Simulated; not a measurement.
# Run report: CH$_{4}$SSi, molecular dynamics (part 1 of 2)

- system: CH$_{4}$SSi, SMILES CS[SiH]
- method: RKS PBE0/cc-pVDZ

One setting was made poor on purpose. It belongs to a series of runs on one base structure; here: dynamics from the last frame of an earlier run. Figures and captions count atoms from 1; the log counts them from 0 in places.

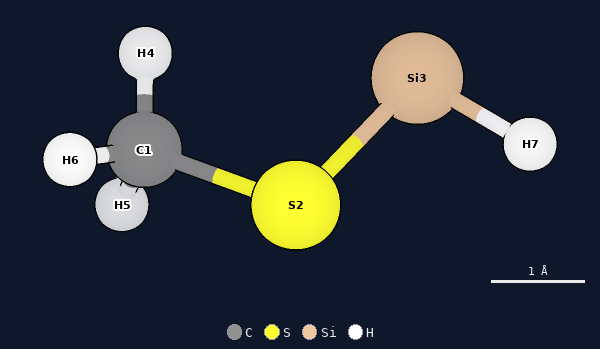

Fig. 1: The input geometry (ball-and-stick view, seen at a tilt; atoms are numbered from 1 in the order of the input).

Input file:
```yaml
crystal:
  periodic: [false, false, false]
  atoms:
    - { symbol: C, position_ang: [-0.391917, 0.925852, -0.256089] }
    - { symbol: S, position_ang: [-0.19887, -0.785259, 0.521026] }
    - { symbol: Si, position_ang: [1.88435, -1.036014, 0.273428] }
    - { symbol: H, position_ang: [0.479136, 1.519136, -0.145158] }
    - { symbol: H, position_ang: [-0.656835, 0.820958, -1.355573] }
    - { symbol: H, position_ang: [-1.166159, 1.490454, 0.269587] }
    - { symbol: H, position_ang: [1.795728, -2.465332, 0.847064] }
basis:
  gaussian: { orbitals: cc-pVDZ }
hamiltonian:
  xc: pbe0
md:
  timestep: 3.0
  n_steps: 40
  ensemble: nve
  temperature: 500.0
  initial_velocities: maxwell_boltzmann
  seed: 236018
```

Launched with:
```bash
dft run input.yaml --threads 2 --pin off --max-ram 3072MiB --backend cpu --events-out ev --progress --plain --runs-dir out
```

Output:
```
Engine: dft, aarch64-unknown-linux-gnu
Functional definition: PBE0
  parameter a = 0.25
  parameter kappa = 0.804
  parameter beta = 0.06672455060314922
  exchange = (1 - a)*pbe_x(kappa = kappa, mu = beta*pi^2/3) + a*exact_x
  correlation = pbe_c(beta = beta)
780 factors; integrals over basis functions are off by at most 5.1e-4 eV
mean field evaluation 1: about -19803.5461 eV, gradient 3.2e1 eV
mean field evaluation 2: about -19802.4445 eV, gradient 3.6e1 eV
mean field evaluation 4: about -19806.0850 eV, gradient 1.1e0 eV
mean field evaluation 8: about -19806.1055 eV, gradient 2.5e-2 eV
mean field -19806.10546801 eV, -727.8609508889 hartree, gradient 2.6e-5 eV, S^2 0.000000; 0 other end points of the search recorded, 0 dependent functions left out
the calculation of the forces begins
reference -19806.10549271 eV, -727.8609517965 hartree; 20, 20 occupied and 50, 50 virtual orbitals, 780 factors
md step     0: t =     0.00 fs  T =   500.0 K  F+E_penalty+E_count = -19806.10546801 eV  E_kin = 0.323150 eV  conserved = -19805.78231801 eV  (24 SCF iters)
these checks for a lower state are left out or cut short: starts, cluster_reference, orbital_swaps, neighbouring_geometries, increment
780 factors; integrals over basis functions are off by at most 4.2e-4 eV
mean field evaluation 16: about -19805.7363 eV, gradient 8.7e-2 eV
mean field -19805.75389957 eV, -727.8480309870 hartree, gradient 1.2e-5 eV, S^2 0.000000; 0 other end points of the search recorded, 0 dependent functions left out
[... from here on the field's lines of each further geometry are left out, up to the last ...]
md step     1: t =     3.00 fs  T =   447.8 K  F+E_penalty+E_count = -19805.75389957 eV  E_kin = 0.289403 eV  conserved = -19805.46449695 eV  (29 SCF iters)
md step     2: t =     6.00 fs  T =   521.2 K  F+E_penalty+E_count = -19805.09869087 eV  E_kin = 0.336826 eV  conserved = -19804.76186439 eV  (28 SCF iters)
md step     3: t =     9.00 fs  T =   561.2 K  F+E_penalty+E_count = -19805.01269345 eV  E_kin = 0.362730 eV  conserved = -19804.64996308 eV  (27 SCF iters)
md step     4: t =    12.00 fs  T =   452.1 K  F+E_penalty+E_count = -19805.62028909 eV  E_kin = 0.292201 eV  conserved = -19805.32808813 eV  (33 SCF iters)
md step     5: t =    15.00 fs  T =   552.7 K  F+E_penalty+E_count = -19805.76122645 eV  E_kin = 0.357208 eV  conserved = -19805.40401810 eV  (28 SCF iters)
md step     6: t =    18.00 fs  T =   618.6 K  F+E_penalty+E_count = -19805.07818573 eV  E_kin = 0.399821 eV  conserved = -19804.67836511 eV  (28 SCF iters)
md step     7: t =    21.00 fs  T =   633.1 K  F+E_penalty+E_count = -19804.79564090 eV  E_kin = 0.409163 eV  conserved = -19804.38647780 eV  (27 SCF iters)
md step     8: t =    24.00 fs  T =   665.7 K  F+E_penalty+E_count = -19805.33878131 eV  E_kin = 0.430250 eV  conserved = -19804.90853168 eV  (34 SCF iters)
md step     9: t =    27.00 fs  T =  1202.0 K  F+E_penalty+E_count = -19804.97239570 eV  E_kin = 0.776875 eV  conserved = -19804.19552054 eV  (28 SCF iters)
md step    10: t =    30.00 fs  T =  4406.4 K  F+E_penalty+E_count = -19802.45302219 eV  E_kin = 2.847844 eV  conserved = -19799.60517782 eV  (33 SCF iters)
md step    11: t =    33.00 fs  T =  6895.6 K  F+E_penalty+E_count = -19798.65412799 eV  E_kin = 4.456637 eV  conserved = -19794.19749122 eV  (35 SCF iters)
md step    12: t =    36.00 fs  T =  3422.5 K  F+E_penalty+E_count = -19795.89725363 eV  E_kin = 2.211949 eV  conserved = -19793.68530465 eV  (39 SCF iters)
md step    13: t =    39.00 fs  T =  2862.7 K  F+E_penalty+E_count = -19795.54699509 eV  E_kin = 1.850176 eV  conserved = -19793.69681899 eV  (35 SCF iters)
md step    14: t =    42.00 fs  T =  5597.3 K  F+E_penalty+E_count = -19797.94452897 eV  E_kin = 3.617540 eV  conserved = -19794.32698888 eV  (39 SCF iters)
md step    15: t =    45.00 fs  T = 15971.3 K  F+E_penalty+E_count = -19792.95514121 eV  E_kin = 10.322278 eV  conserved = -19782.63286299 eV  (26 SCF iters)
md step    16: t =    48.00 fs  T = 101681.9 K  F+E_penalty+E_count = -19791.20040228 eV  E_kin = 65.717018 eV  conserved = -19725.48338448 eV  (69 SCF iters)
md step    17: t =    51.00 fs  T = 97816.1 K  F+E_penalty+E_count = -19788.80350258 eV  E_kin = 63.218542 eV  conserved = -19725.58496107 eV  (51 SCF iters)
md step    18: t =    54.00 fs  T = 97572.6 K  F+E_penalty+E_count = -19788.76926892 eV  E_kin = 63.061186 eV  conserved = -19725.70808247 eV  (50 SCF iters)
md step    19: t =    57.00 fs  T = 98727.7 K  F+E_penalty+E_count = -19789.57299298 eV  E_kin = 63.807682 eV  conserved = -19725.76531095 eV  (51 SCF iters)
md step    20: t =    60.00 fs  T = 99802.3 K  F+E_penalty+E_count = -19790.16309554 eV  E_kin = 64.502248 eV  conserved = -19725.66084786 eV  (46 SCF iters)
md step    21: t =    63.00 fs  T = 101808.6 K  F+E_penalty+E_count = -19791.62660079 eV  E_kin = 65.798891 eV  conserved = -19725.82770993 eV  (46 SCF iters)
md step    22: t =    66.00 fs  T = 104683.5 K  F+E_penalty+E_count = -19790.51839843 eV  E_kin = 67.656963 eV  conserved = -19722.86143503 eV  (50 SCF iters)
md step    23: t =    69.00 fs  T = 109357.7 K  F+E_penalty+E_count = -19787.18262966 eV  E_kin = 70.677868 eV  conserved = -19716.50476198 eV  (63 SCF iters)
md step    24: t =    72.00 fs  T = 105174.2 K  F+E_penalty+E_count = -19784.66884823 eV  E_kin = 67.974079 eV  conserved = -19716.69476929 eV  (84 SCF iters)
md step    25: t =    75.00 fs  T = 103708.0 K  F+E_penalty+E_count = -19783.81518116 eV  E_kin = 67.026464 eV  conserved = -19716.78871695 eV  (965 SCF iters)
md step    26: t =    78.00 fs  T = 103108.9 K  F+E_penalty+E_count = -19783.44116341 eV  E_kin = 66.639266 eV  conserved = -19716.80189745 eV  (270 SCF iters)
md step    27: t =    81.00 fs  T = 102662.5 K  F+E_penalty+E_count = -19783.13759405 eV  E_kin = 66.350788 eV  conserved = -19716.78680579 eV  (343 SCF iters)
md step    28: t =    84.00 fs  T = 102439.5 K  F+E_penalty+E_count = -19783.01193444 eV  E_kin = 66.206668 eV  conserved = -19716.80526684 eV  (294 SCF iters)
md step    29: t =    87.00 fs  T = 102267.5 K  F+E_penalty+E_count = -19782.89523245 eV  E_kin = 66.095488 eV  conserved = -19716.79974408 eV  (207 SCF iters)
md step    30: t =    90.00 fs  T = 102170.1 K  F+E_penalty+E_count = -19782.82922997 eV  E_kin = 66.032525 eV  conserved = -19716.79670485 eV  (194 SCF iters)
md step    31: t =    93.00 fs  T = 102196.4 K  F+E_penalty+E_count = -19782.85611538 eV  E_kin = 66.049528 eV  conserved = -19716.80658773 eV  (315 SCF iters)
md step    32: t =    96.00 fs  T = 102196.0 K  F+E_penalty+E_count = -19782.84943250 eV  E_kin = 66.049276 eV  conserved = -19716.80015656 eV  (338 SCF iters)
md step    33: t =    99.00 fs  T = 102234.0 K  F+E_penalty+E_count = -19782.87918586 eV  E_kin = 66.073847 eV  conserved = -19716.80533891 eV  (317 SCF iters)
md step    34: t =   102.00 fs  T = 102249.1 K  F+E_penalty+E_count = -19782.89279001 eV  E_kin = 66.083573 eV  conserved = -19716.80921669 eV  (193 SCF iters)
md step    35: t =   105.00 fs  T = 102167.3 K  F+E_penalty+E_count = -19782.83240660 eV  E_kin = 66.030754 eV  conserved = -19716.80165221 eV  (327 SCF iters)
md step    36: t =   108.00 fs  T = 102112.7 K  F+E_penalty+E_count = -19782.80214344 eV  E_kin = 65.995466 eV  conserved = -19716.80667725 eV  (335 SCF iters)
md step    37: t =   111.00 fs  T = 102005.4 K  F+E_penalty+E_count = -19782.73418083 eV  E_kin = 65.926099 eV  conserved = -19716.80808149 eV  (328 SCF iters)
md step    38: t =   114.00 fs  T = 101892.7 K  F+E_penalty+E_count = -19782.64673627 eV  E_kin = 65.853239 eV  conserved = -19716.79349721 eV  (209 SCF iters)
md step    39: t =   117.00 fs  T = 101923.2 K  F+E_penalty+E_count = -19782.67996269 eV  E_kin = 65.872935 eV  conserved = -19716.80702795 eV  (249 SCF iters)
the calculation of the forces begins
reference -19782.69299829 eV, -727.0005584962 hartree; 20, 20 occupied and 50, 50 virtual orbitals, 772 factors
772 factors; integrals over basis functions are off by at most 6.0e-4 eV
mean field evaluation 928: about -19782.5987 eV, gradient 8.1e-1 eV
mean field evaluation 960: about -19685.4876 eV, gradient 1.1e2 eV
mean field evaluation 992: about -19782.6315 eV, gradient 1.0e0 eV
mean field evaluation 1024: about -19782.6925 eV, gradient 2.3e-2 eV
mean field -19782.69292823 eV, -727.0005559216 hartree, gradient 2.6e-6 eV, S^2 0.000000; 8 other end points of the search recorded, 0 dependent functions left out
the calculation of the forces begins
reference -19782.69299829 eV, -727.0005584962 hartree; 20, 20 occupied and 50, 50 virtual orbitals, 772 factors
md step    40: t =   120.00 fs  T = 101955.3 K  F+E_penalty+E_count = -19782.69292823 eV  E_kin = 65.893703 eV  conserved = -19716.79922482 eV  (534 SCF iters)
```

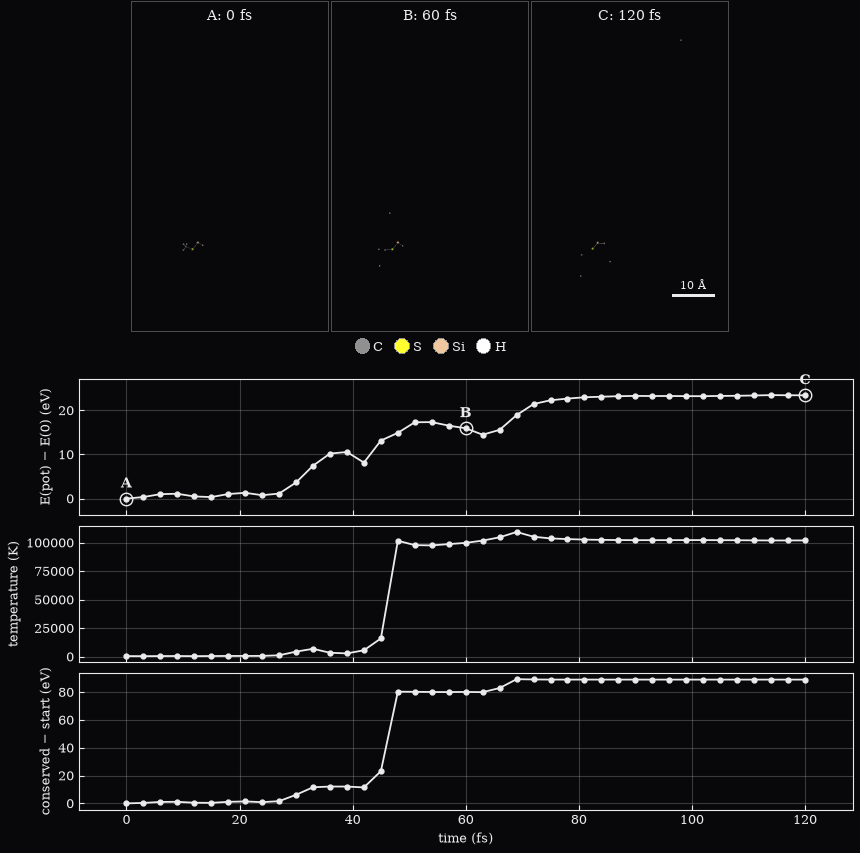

Fig. 2: Frames of the molecular dynamics (ball-and-stick, seen at an oblique angle) above the curves, on which the letters mark them. The trajectory kept here has 41 frames over 120 fs. The temperature starts at 500 K, ranges from 448 to 109358 K and averages 102767 K over the second half. The potential energy ends 23.413 eV above its first value. The conserved quantity stays within 89 eV. After an unweighted best fit of the last frame on the first, the root-mean-square displacement is 29.79 Å, and H4 has moved furthest (70.42 Å).

```
Total energy: -19782.69299829 eV, -727.0005584962 hartree
Atom 0 at    -3.260517    -0.416523    -0.233912 Å, force     0.411980    -0.134978     0.093831 eV/Å
Atom 1 at    -0.391763    -1.439183     0.393126 Å, force    -2.336019    -0.260175     0.200254 eV/Å
Atom 2 at     1.498598    -1.132162     0.354196 Å, force     2.684006     0.389026     0.151763 eV/Å
Atom 3 at    56.977149    56.634822    -6.368779 Å, force    -0.000140    -0.000159     0.000017 eV/Å
Atom 4 at    -1.633502   -19.472837     1.432805 Å, force     0.000187     0.000853    -0.000046 eV/Å
Atom 5 at    -6.361704     5.008798     4.547271 Å, force     0.011041    -0.010662    -0.008062 eV/Å
Atom 6 at     2.534172    -1.332956     1.557951 Å, force    -0.771055     0.016095    -0.437757 eV/Å
Dipole moment:    -2.114768    -2.293958    -0.004906 e Å
```

Trajectory as extended XYZ (Å, eV, eV/Å), 28 of the 41 frames kept, from step=0 to step=40:
```
7
Properties=species:S:1:pos:R:3:forces:R:3 step=0 time_fs=0.0 energy=-19806.10547 temperature=500.0
C    -0.3919    0.9259   -0.2561   -1.3592  -1.2734  -0.8040
S    -0.1989   -0.7853    0.5210   -0.1606   1.1302  -0.5412
Si    1.8844   -1.0360    0.2734    0.2343  -0.1839   0.0117
H     0.4791    1.5191   -0.1452    1.5532   0.4645   0.0401
H    -0.6568    0.8210   -1.3556    0.2170   0.0467   1.1851
H    -1.1662    1.4905    0.2696   -0.4772  -0.2298   0.0696
H     1.7957   -2.4653    0.8471   -0.0074   0.0457   0.0387
7
Properties=species:S:1:pos:R:3:forces:R:3 step=1 time_fs=3.0 energy=-19805.75390 temperature=447.8
C    -0.3946    0.9328   -0.2583    3.2301  -2.8250  -2.5337
S    -0.1912   -0.7818    0.5192   -0.3104   1.1208  -0.4538
Si    1.8777   -1.0417    0.2792    0.5900   0.9628  -0.4796
H     0.4827    1.6033   -0.1005   -0.0213  -0.7627  -0.6038
H    -0.7500    0.7589   -1.3203    0.8853   0.3601   0.8699
H    -1.1302    1.4019    0.2018   -4.2386   2.1985   2.7196
H     1.8205   -2.4328    0.7591   -0.1352  -1.0546   0.4813
7
Properties=species:S:1:pos:R:3:forces:R:3 step=3 time_fs=9.0 energy=-19805.01269 temperature=561.2
C    -0.3725    0.9184   -0.2582   -6.9320  -1.0970   0.0192
S    -0.1786   -0.7664    0.5122   -0.5264   0.6532  -0.2387
Si    1.8707   -1.0459    0.2866    0.9729  -0.7144  -0.0708
H     0.4410    1.5755   -0.1611    1.4897   1.0269  -0.0464
H    -0.8258    0.6891   -1.3457    1.4538   0.8940   2.2073
H    -1.4908    1.4509    0.3711    3.7095  -1.4778  -1.8751
H     1.8324   -2.5844    0.6910   -0.1676   0.7150   0.0046
7
Properties=species:S:1:pos:R:3:forces:R:3 step=4 time_fs=12.0 energy=-19805.62029 temperature=452.1
C    -0.4213    0.9096   -0.2375    5.7697  -1.6851  -3.5567
S    -0.1744   -0.7557    0.5075   -0.5875   0.1599  -0.1313
Si    1.8715   -1.0497    0.2896    0.9900  -0.9129  -0.0562
H     0.5258    1.6177   -0.2183   -1.8255  -1.4691   0.0639
H    -0.7594    0.7273   -1.2912    0.5672   0.1817   0.5006
H    -1.2027    1.2718    0.2123   -4.7590   2.7708   3.2044
H     1.8168   -2.6162    0.6697   -0.1549   0.9548  -0.0248
7
Properties=species:S:1:pos:R:3:forces:R:3 step=6 time_fs=18.0 energy=-19805.07819 temperature=618.6
C    -0.4366    0.8765   -0.2061   -4.2642  -0.6612  -3.4545
S    -0.1706   -0.7342    0.4973   -0.5459  -0.8140   0.1406
Si    1.8821   -1.0635    0.2945    0.8923   0.9851  -0.5248
H     0.4052    1.4649   -0.2584    2.4415   1.7573   0.3957
H    -0.6791    0.7542   -1.5624    0.1935   0.3272   4.3218
H    -1.3257    1.3710    0.3694    1.4906  -0.6545  -1.3567
H     1.7462   -2.4932    0.6379   -0.2077  -0.9399   0.4778
7
Properties=species:S:1:pos:R:3:forces:R:3 step=7 time_fs=21.0 energy=-19804.79564 temperature=633.1
C    -0.4758    0.8597   -0.1947    5.8056   0.4130  -6.7949
S    -0.1709   -0.7261    0.4925   -0.4777  -1.2357   0.3591
Si    1.8916   -1.0677    0.2949    0.5599   0.6552  -0.3719
H     0.5674    1.5479   -0.2127   -2.7214  -1.6963   0.2069
H    -0.6974    0.7554   -1.5590    0.2594   0.3605   4.4278
H    -1.1984    1.3543    0.2924   -3.3196   2.1081   1.8129
H     1.6866   -2.5015    0.6706   -0.1062  -0.6048   0.3601
```

Cost: the PBE0/cc-pVDZ dynamics run behind this (7 atoms in its input) took 1.9 min (wall time) on 2 threads of Arm Neoverse V1, with a peak memory of 0.14 GiB. The host was shared, and the program was a development build.
